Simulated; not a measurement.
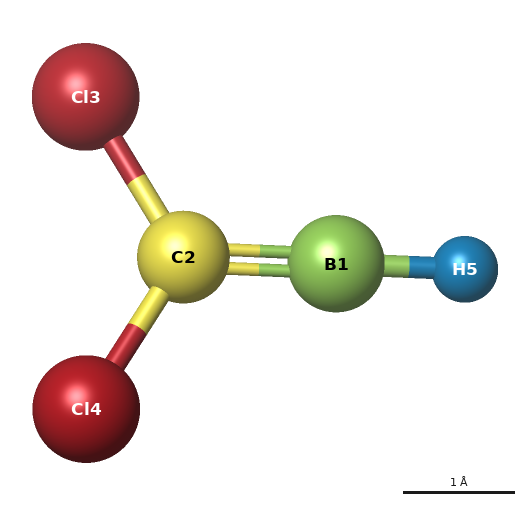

The computed structure is the end point of a PBE0-D4/def2-TZVP optimisation. No frequency run is at hand to confirm it as a minimum.

What are the angles C2–B1–H5, B1–C2–Cl3, Cl3–C2–Cl4?

| angle | degrees |
| --- | --- |
| C2–B1–H5 | 180.0 |
| B1–C2–Cl3 | 121.2 |
| Cl3–C2–Cl4 | 117.8 |

The PBE0-D4/def2-TZVP relaxation behind this (5 atoms in its input) took 16 s (wall time) on 2 threads of Arm Neoverse V2. The host was shared, so the time is rough. The program was a development build.
